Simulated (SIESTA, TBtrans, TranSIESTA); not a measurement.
# Transport through 7 atomic layers of Ge(001), Ge-terminated, between Pd(100) leads (relaxed at zero bias, lead layers held)

Aim: how much does the transmission of 7 atomic layers of Ge(001), Ge-terminated, between Pd(100) leads (relaxed at zero bias, lead layers held) hang on the level of theory, and what does each level cost? The current runs along the third cell vector; the first and last atoms are layers of the leads.

Main program and level: SIESTA 5.4.2, TranSIESTA 5.4.2 and TBtrans 5.4.2; PBE, numerical atomic orbitals (DZP), PseudoDojo norm-conserving files converted to PSML; other levels are named step by step, in the first sound run; inputs show where later runs differ.

In doubt: a PseudoDojo file used here is known to give poor structures and forces, which bears on pressures, cells, forces and phonons.

## (1) The starting structure

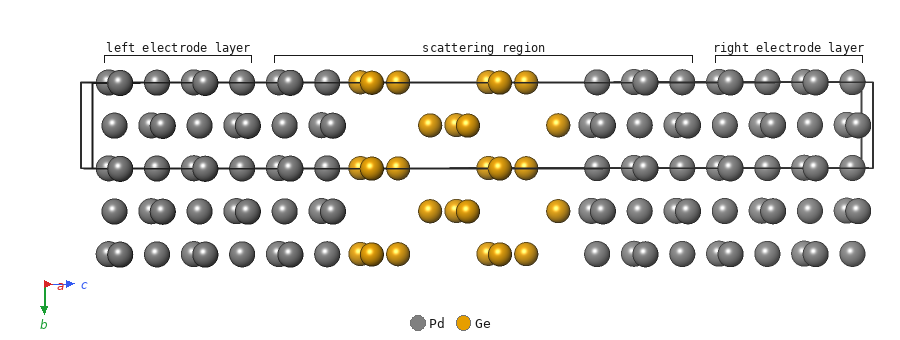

Start, viewed from the side, with the c axis across the page; palladium grey, germanium orange. 1×2×1 cells are drawn. Some periodic images of atoms are drawn too.

The cell holds 33 atoms: 26 Pd and 7 Ge. Cell: a = 3.940 Å, b = 3.940 Å, c = 36.138 Å, α = 90.0°, β = 90.0°, γ = 90.0°. Regions: left electrode layer, 8 atoms (8 Pd); scattering region, 17 atoms (10 Pd and 7 Ge); right electrode layer, 8 atoms (8 Pd). The structure's axis is c.

## (2) Relaxation with the leads held

The cell was put together by a script, and a conductance hangs on how the channel binds, so the channel relaxes first, in a cell of fixed length. The input lists the atoms that are held; the electrode layers are among them, since they must match the electrode run.

Input file RELAX.fdf:

```
SystemLabel RELAX
NumberOfAtoms 33
NumberOfSpecies 2
%block ChemicalSpeciesLabel
  1 46 Pd
  2 32 Ge
%endblock ChemicalSpeciesLabel
LatticeConstant 1.0 Ang
%block LatticeVectors
  3.940000 0.000000 0.000000
  0.000000 3.940000 0.000000
  0.000000 0.000000 36.138240
%endblock LatticeVectors
AtomicCoordinatesFormat Ang
%block AtomicCoordinatesAndAtomicSpecies
  0.000000 0.000000 0.985000 1
  1.970000 1.970000 0.985000 1
  1.970000 0.000000 2.955000 1
  0.000000 1.970000 2.955000 1
  0.000000 0.000000 4.925000 1
  1.970000 1.970000 4.925000 1
  1.970000 0.000000 6.895000 1
  0.000000 1.970000 6.895000 1
  0.000000 0.000000 8.865000 1
  1.970000 1.970000 8.865000 1
  1.970000 0.000000 10.835000 1
  0.000000 1.970000 10.835000 1
  0.000000 0.000000 12.637221 2
  1.970000 0.000000 14.119521 2
  1.970000 1.970000 15.601820 2
  0.000000 1.970000 17.084120 2
  0.000000 0.000000 18.566420 2
  1.970000 0.000000 20.048719 2
  1.970000 1.970000 21.531019 2
  1.970000 0.000000 23.333240 1
  0.000000 1.970000 23.333240 1
  0.000000 0.000000 25.303240 1
  1.970000 1.970000 25.303240 1
  1.970000 0.000000 27.273240 1
  0.000000 1.970000 27.273240 1
  0.000000 0.000000 29.243240 1
  1.970000 1.970000 29.243240 1
  1.970000 0.000000 31.213240 1
  0.000000 1.970000 31.213240 1
  0.000000 0.000000 33.183240 1
  1.970000 1.970000 33.183240 1
  1.970000 0.000000 35.153240 1
  0.000000 1.970000 35.153240 1
%endblock AtomicCoordinatesAndAtomicSpecies
XC.Functional GGA
XC.Authors PBE
PAO.BasisSize DZP
PAO.EnergyShift 0.01 Ry
PAO.SplitNorm 0.15
Mesh.Cutoff 250 Ry
ElectronicTemperature 800 K
Spin non-polarized
MaxSCFIterations 70
SCF.MustConverge true
SCF.DM.Tolerance 0.001
SCF.H.Tolerance 0.01 eV
SCF.Mixer.Method Pulay
SCF.Mixer.Weight 0.05
SCF.Mixer.History 10
WriteMullikenPop 1
%block kgrid.MonkhorstPack
  5 0 0 0.0
  0 5 0 0.0
  0 0 1 0.0
%endblock kgrid.MonkhorstPack
Diag.ParallelOverK true
MD.TypeOfRun Broyden
MD.Steps 16
MD.MaxForceTol 0.08 eV/Ang
MD.MaxDispl 0.15 Ang
Geometry.Must.Converge false
WriteForces true
WriteMDXmol true
%block Geometry.Constraints
  atom [1 -- 8]
  atom [26 -- 33]
%endblock Geometry.Constraints
```

On the command line:

```
$ OMP_NUM_THREADS=1 mpirun -n 4 siesta RELAX.fdf > relax.out
```

Output:

```text
[set-up: chosen lines alone; mixer, timer, moment and ruler lines and repeats of a warning are left out throughout]
                           *  WELCOME TO SIESTA  *
reinit: Reading from file RELAX.fdf
reinit: System Label: RELAX
Semicore shell(s) with  8 electrons included in the valence for Pd
Semicore shell(s) with 10 electrons included in the valence for Ge
%block PAO.Basis                 # Define Basis set
# WARNING: This information might be incomplete!
Pd                    5                    # Species label, number of l-shells
 n=4   0   1                         # n, l, Nzeta
   2.568
   1.000
 n=5   0   2                         # n, l, Nzeta
   7.504      5.540
   1.000      1.000
 n=4   1   1                         # n, l, Nzeta
   2.914
   1.000
 n=5   1   1                         # n, l, Nzeta
   7.504
   1.000
 n=4   2   2                         # n, l, Nzeta
   4.908      3.224
   1.000      1.000
Ge                    4                    # Species label, number of l-shells
 n=4   0   2                         # n, l, Nzeta
   5.264      3.748
   1.000      1.000
 n=4   1   2                         # n, l, Nzeta
   6.996      5.083
   1.000      1.000
 n=3   2   1                         # n, l, Nzeta
   2.782
   1.000
 n=4   2   1                         # n, l, Nzeta
   6.996
   1.000
%endblock PAO.Basis
siesta: System type = bulk
initatomlists: Number of atoms, orbitals, and projectors:     33   620   594
redata: Spin configuration                          = none
redata: Mesh Cutoff                                 =   250.0000 Ry
redata: Max. number of SCF Iter                     =       70
Total number of electrons:   566.000000
siesta: k-grid: Number of k-points = 13
  [ 1 -- 8 ]
  [ 26 -- 33 ]
                        Begin Broyden opt. move =      0
Attempting to read DM from file... Failed...
InitMesh: MESH = 40 x 40 x 360 = 576000
InitMesh: Mesh cutoff (required, used) =   250.000   274.267 Ry
[...]
iscf     Eharris(eV)        E_KS(eV)     FreeEng(eV)     dDmax    Ef(eV) dHmax(eV)
   scf:    1  -112367.865898  -112715.525240  -112716.265188  0.917675 -4.787184 79.283922
   scf:    2   -79715.086770  -102427.785428  -102428.332357  0.900545 -3.128600738.659903
   scf:    3  -109210.085161  -112509.959166  -112510.627701  0.849152 -4.409741117.434814
   scf:    4  -112832.949281  -112830.842397  -112831.663460  0.181161 -4.659321 14.326188
   scf:    5  -112828.152907  -112831.713257  -112832.556638  0.053799 -4.687619  9.977288
   scf:    6  -112835.141310  -112834.714496  -112835.565126  0.027549 -4.703784  7.565338
   scf:    7  -112834.826320  -112835.171168  -112836.022009  0.005410 -4.705592  5.791205
   scf:    8  -112819.738867  -112831.941303  -112832.794935  0.087824 -4.945848 18.624331
   scf:    9  -112825.411362  -112835.481947  -112836.333381  0.034672 -4.994800  9.002732
   scf:   10  -112833.812038  -112834.752933  -112835.600551  0.006750 -5.012969 11.955737
   scf:   11  -112837.654628  -112837.117145  -112837.959307  0.012742 -5.041889  4.975571
   scf:   12  -112836.768850  -112837.421594  -112838.269996  0.014050 -5.043481  2.769431
[... 108 or more further cycles, with the geometry moves between them ...]
   scf:    8  -112810.617474  -112792.226046  -112793.012505  0.010218 -5.066162 48.031530
   scf:    9  -112844.711373  -112822.647206  -112823.451240  0.024409 -5.053898 28.849516
   scf:   10  -112839.948699  -112837.842455  -112838.660101  0.029392 -5.041550  3.033200
   scf:   11  -112838.188183  -112838.113353  -112838.932381  0.005429 -5.039655  0.786416
   scf:   12  -112835.169854  -112837.152910  -112837.969998  0.011032 -5.042791  7.540922
   scf:   13  -112838.283871  -112837.811122  -112838.629489  0.003435 -5.041153  4.315475
   scf:   14  -112838.235542  -112838.105838  -112838.924970  0.004432 -5.039879  1.218842
   scf:   15  -112838.112688  -112838.109353  -112838.928513  0.000208 -5.039524  1.137732
   scf:   16  -112838.094330  -112838.125836  -112838.945363  0.002785 -5.038716  0.562756
   scf:   17  -112838.132260  -112838.131041  -112838.950458  0.001015 -5.038772  0.066560
   scf:   18  -112838.130754  -112838.131080  -112838.950436  0.000466 -5.038621  0.080136
   scf:   19  -112838.131117  -112838.131166  -112838.950549  0.000184 -5.038552  0.009508
SCF Convergence by DM+H criterion
max |DM_out - DM_in|         :     0.0001844422
max |H_out - H_in|      (eV) :     0.0095079230
SCF cycle converged after 19 iterations
[...]
siesta: E_KS(eV) =          -112838.1312
[...]
Max    0.061372    constrained
[...]
outcoor: Relaxed atomic coordinates (Ang):
[...]
siesta: Final energy (eV):
siesta:  Band Struct. =  -17502.489323
siesta:       Kinetic =   44893.061181
siesta:       Hartree =  103776.606477
siesta:         Edftu =       0.000000
siesta:       Eso     =       0.000000
siesta:    Ext. field =       0.000000
siesta:         Exch. =  -18049.901280
siesta:         Corr. =   -1067.437825
siesta:     Bulk bias =       0.000000
siesta:   Exch.-corr. =  -19117.339104
siesta:  Ion-electron = -254805.211482
siesta:       Ion-ion =   12414.751761
siesta:       Ekinion =       0.000000
siesta: D3 dispersion =       0.000000
siesta:         Total = -112838.131166
siesta:         Fermi =      -5.038552
[...]
WARNING: BASIS_ENTHALPY and BASIS_HARRIS_ENTHALPY files are deprecated. They will be removed in future releases.
[...]
Job completed
Job completed
```

Wall time 13 min (4 MPI ranks of Arm Neoverse V1, shared host); peak memory 1.4 GiB.

Relaxation path:

```
step  energy less that of the first step (eV)
   1                                   0.0000
   2                                  -0.1989
   3                                  -0.4913
   4                                  -0.4922
   5                                  -0.5106
   6                                  -0.5124
```

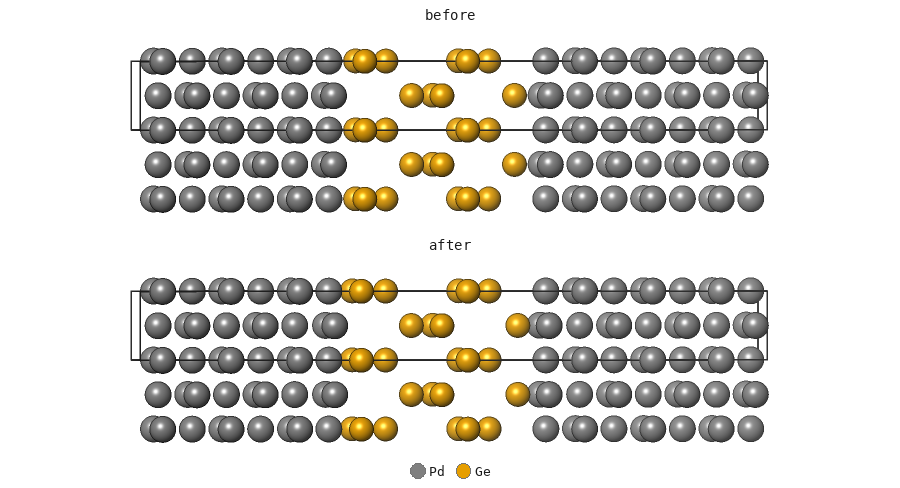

The structure before and after the relaxation, drawn at the same scale.

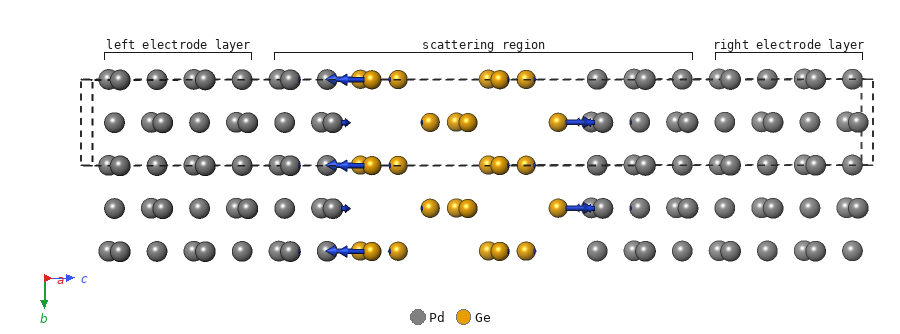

Displacements in the relaxation, exaggerated; the longest in the cell stands for 0.20 Å. 1×2×1 cells are drawn. Some periodic images of atoms are drawn too.

The atoms that moved most (Å):

```
atom     dx     dy      dz  length
Ge19  0.000  0.000   0.196   0.196
Ge13  0.000  0.000  -0.194   0.194
Pd12  0.000  0.000   0.068   0.068
Pd21  0.000  0.000  -0.067   0.067
Ge14  0.000  0.000  -0.020   0.020
Ge18  0.000  0.000   0.019   0.019
Ge17  0.000  0.000   0.016   0.016
 Pd9  0.000  0.000   0.016   0.016
```

Final coordinates:

```xyz
33
Lattice="3.9400 0.0000 0.0000 0.0000 3.9400 0.0000 0.0000 0.0000 36.1382" Properties=species:S:1:pos:R:3 pbc="T T T"
Pd    0.0000    0.0000    0.9850
Pd    1.9700    1.9700    0.9850
Pd    1.9700    0.0000    2.9550
Pd    0.0000    1.9700    2.9550
Pd    0.0000    0.0000    4.9250
Pd    1.9700    1.9700    4.9250
Pd    1.9700    0.0000    6.8950
Pd    0.0000    1.9700    6.8950
Pd    0.0000    0.0000    8.8807
Pd    1.9700    1.9700    8.8599
Pd    1.9700    0.0000   10.8283
Pd    0.0000    1.9700   10.9034
Ge    0.0000    0.0000   12.4431
Ge    1.9700    0.0000   14.0998
Ge    1.9700    1.9700   15.5862
Ge    0.0000    1.9700   17.0844
Ge    0.0000    0.0000   18.5825
Ge    1.9700    0.0000   20.0682
Ge    1.9700    1.9700   21.7267
Pd    1.9700    0.0000   23.3417
Pd    0.0000    1.9700   23.2658
Pd    0.0000    0.0000   25.3123
Pd    1.9700    1.9700   25.2889
Pd    1.9700    0.0000   27.2652
Pd    0.0000    1.9700   27.2803
Pd    0.0000    0.0000   29.2432
Pd    1.9700    1.9700   29.2432
Pd    1.9700    0.0000   31.2132
Pd    0.0000    1.9700   31.2132
Pd    0.0000    0.0000   33.1832
Pd    1.9700    1.9700   33.1832
Pd    1.9700    0.0000   35.1532
Pd    0.0000    1.9700   35.1532
```

This step gave:

* free energy: -112838.9505 eV
* Fermi energy: -5.039 eV
* orbitals: 620
* largest force component on a free atom: 0.06137 eV/Å
* geometry steps: 7

The path lists 6 of the run's 7 geometries; the energy of the last one is missing from the table. From the first geometry to the last the energy changes by -0.523 eV.

## (3) One principal layer of the lead

This step: PBE, numerical atomic orbitals (DZP), PseudoDojo norm-conserving files converted to PSML; periodic bulk run (SIESTA 5.4.2).

System of this step: principal layer of the lead. The structure is cubic, space group Fm-3m (No. 225). The conventional cell has a = 3.940 Å, b = 3.940 Å, c = 3.940 Å, α = 90.00°, β = 90.00°, γ = 90.00°. Nearest to Pd lie 12 Pd at 2.79 Å.

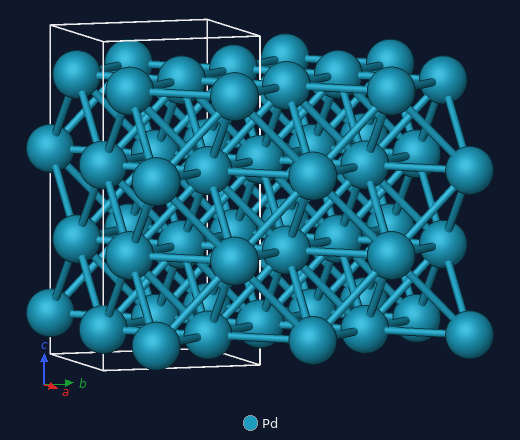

The cell of this step (palladium blue). 2×2×1 cells are drawn. Some periodic images of atoms are drawn too.

The half-infinite leads enter through self-energies, which come from the Hamiltonian of one bulk principal layer. This run also gives the lead's Fermi level, to which the junction is matched.

Input file ELEC.fdf:

```
SystemLabel ELEC
NumberOfAtoms 8
NumberOfSpecies 2
%block ChemicalSpeciesLabel
  1 46 Pd
  2 32 Ge
%endblock ChemicalSpeciesLabel
LatticeConstant 1.0 Ang
%block LatticeVectors
  3.940000 0.000000 0.000000
  0.000000 3.940000 0.000000
  0.000000 0.000000 7.880000
%endblock LatticeVectors
AtomicCoordinatesFormat Ang
%block AtomicCoordinatesAndAtomicSpecies
  0.000000 0.000000 0.985000 1
  1.970000 1.970000 0.985000 1
  1.970000 0.000000 2.955000 1
  0.000000 1.970000 2.955000 1
  0.000000 0.000000 4.925000 1
  1.970000 1.970000 4.925000 1
  1.970000 0.000000 6.895000 1
  0.000000 1.970000 6.895000 1
%endblock AtomicCoordinatesAndAtomicSpecies
XC.Functional GGA
XC.Authors PBE
PAO.BasisSize DZP
PAO.EnergyShift 0.01 Ry
PAO.SplitNorm 0.15
Mesh.Cutoff 300 Ry
ElectronicTemperature 300 K
Spin non-polarized
MaxSCFIterations 200
SCF.MustConverge true
SCF.DM.Tolerance 0.0001
SCF.H.Tolerance 0.001 eV
SCF.Mixer.Method Pulay
SCF.Mixer.Weight 0.05
SCF.Mixer.History 10
WriteMullikenPop 1
%block kgrid.MonkhorstPack
  8 0 0 0.0
  0 8 0 0.0
  0 0 12 0.0
%endblock kgrid.MonkhorstPack
Diag.ParallelOverK true
TS.HS.Save true
TS.DE.Save true
```

On the command line:

```
$ OMP_NUM_THREADS=1 mpirun -n 4 siesta ELEC.fdf > dzp.lead.out
```

Output:

```text
[set-up: chosen lines alone; mixer, timer, moment and ruler lines and repeats of a warning are left out throughout]
                           *  WELCOME TO SIESTA  *
reinit: Reading from file ELEC.fdf
reinit: System Label: ELEC
Semicore shell(s) with  8 electrons included in the valence for Pd
Semicore shell(s) with 10 electrons included in the valence for Ge
%block PAO.Basis                 # Define Basis set
# WARNING: This information might be incomplete!
Pd                    5                    # Species label, number of l-shells
 n=4   0   1                         # n, l, Nzeta
   2.568
   1.000
 n=5   0   2                         # n, l, Nzeta
   7.504      5.540
   1.000      1.000
 n=4   1   1                         # n, l, Nzeta
   2.914
   1.000
 n=5   1   1                         # n, l, Nzeta
   7.504
   1.000
 n=4   2   2                         # n, l, Nzeta
   4.908      3.224
   1.000      1.000
Ge                    4                    # Species label, number of l-shells
 n=4   0   2                         # n, l, Nzeta
   5.264      3.748
   1.000      1.000
 n=4   1   2                         # n, l, Nzeta
   6.996      5.083
   1.000      1.000
 n=3   2   1                         # n, l, Nzeta
   2.782
   1.000
 n=4   2   1                         # n, l, Nzeta
   6.996
   1.000
%endblock PAO.Basis
siesta: System type = bulk
initatomlists: Number of atoms, orbitals, and projectors:      8   152   144
redata: Spin configuration                          = none
redata: Mesh Cutoff                                 =   300.0000 Ry
redata: Max. number of SCF Iter                     =      200
Total number of electrons:   144.000000
siesta: k-grid: Number of k-points = 424
Attempting to read DM from file... Failed...
InitMesh: MESH = 48 x 48 x 90 = 207360
InitMesh: Mesh cutoff (required, used) =   300.000   360.524 Ry
[...]
iscf     Eharris(eV)        E_KS(eV)     FreeEng(eV)     dDmax    Ef(eV) dHmax(eV)
   scf:    1   -29450.066745   -29485.292289   -29485.331885  0.466571 -4.824968  2.659064
   scf:    2   -29486.029108   -29485.668582   -29485.708199  0.018758 -4.911695  2.321378
   scf:    3   -29487.309479   -29486.851105   -29486.894308  0.125806 -5.512921  0.027051
   scf:    4   -29486.844147   -29486.848242   -29486.892102  0.005801 -5.543916  0.088212
   scf:    5   -29486.850481   -29486.850116   -29486.894755  0.006351 -5.534620  0.002425
   scf:    6   -29486.848281   -29486.849373   -29486.894194  0.002843 -5.549142  0.050518
   scf:    7   -29486.850560   -29486.850156   -29486.894755  0.002949 -5.534422  0.003205
   scf:    8   -29486.850127   -29486.850142   -29486.894756  0.000171 -5.535401  0.000379
mix: Pulay -- inversion failed, > SVD [rank/size] 4 / 7
   scf:    9   -29486.850152   -29486.850147   -29486.894757  0.000037 -5.535517  0.000171
SCF Convergence by DM+H criterion
max |DM_out - DM_in|         :     0.0000367668
max |H_out - H_in|      (eV) :     0.0001705798
SCF cycle converged after 9 iterations
[...]
siesta: E_KS(eV) =           -29486.8501
[...]
Max    0.006461    constrained
[...]
siesta: Final energy (eV):
siesta:  Band Struct. =   -4726.571936
siesta:       Kinetic =    9874.526635
siesta:       Hartree =    5747.681278
siesta:         Edftu =       0.000000
siesta:       Eso     =       0.000000
siesta:    Ext. field =       0.000000
siesta:         Exch. =   -4340.853594
siesta:         Corr. =    -261.008606
siesta:     Bulk bias =       0.000000
siesta:   Exch.-corr. =   -4601.862201
siesta:  Ion-electron =  -22291.705460
siesta:       Ion-ion =  -18215.490399
siesta:       Ekinion =       0.000000
siesta: D3 dispersion =       0.000000
siesta:         Total =  -29486.850147
siesta:         Fermi =      -5.535517
[...]
WARNING: BASIS_ENTHALPY and BASIS_HARRIS_ENTHALPY files are deprecated. They will be removed in future releases.
[...]
Mulliken Atomic Populations:
Atom #   charge [q] valence [e]  Species
     1     0.000000   18.000000  Pd
     2     0.000000   18.000000  Pd
     3     0.000000   18.000000  Pd
     4     0.000000   18.000000  Pd
     5    -0.000000   18.000000  Pd
     6    -0.000000   18.000000  Pd
     7    -0.000000   18.000000  Pd
     8    -0.000000   18.000000  Pd
--------------------
 Total    -0.000000
[...]
Job completed
Job completed
```

Run time: 32 s. Hardware: 4 MPI ranks; peak memory 0.84 GiB.

Numbers from this step:

- free energy: -29486.8948 eV
- Fermi energy: -5.536 eV
- orbitals: 152
- largest coupling past the next principal layer: 0 eV

SIESTA lists orbital radii in bohr. The longest on the lead's atoms, 7.50 bohr, is 3.97 Å, so two such orbitals overlap up to 7.94 Å; the nearest atoms of layers two apart are 10.05 Å apart. The projectors of the pseudopotentials let the Hamiltonian reach a little farther than the overlap.

A principal layer may touch only the next one. The stored Hamiltonian has no element past the next layer.

(Part 1 of 4 ends here.)

[Logs are printed without paths, hosts, clocks, repeated set-up lines and the standing remarks that a program may print on its own settings, such as how far it seeks lower states.]

[Hosts, paths, dates, database ids (printed as entryN), source tags and the programs' standing remarks are cut or masked in the printed files.]

[The hand estimate by Mott's formula is printed only where it lies within 25 % of the full integral.]
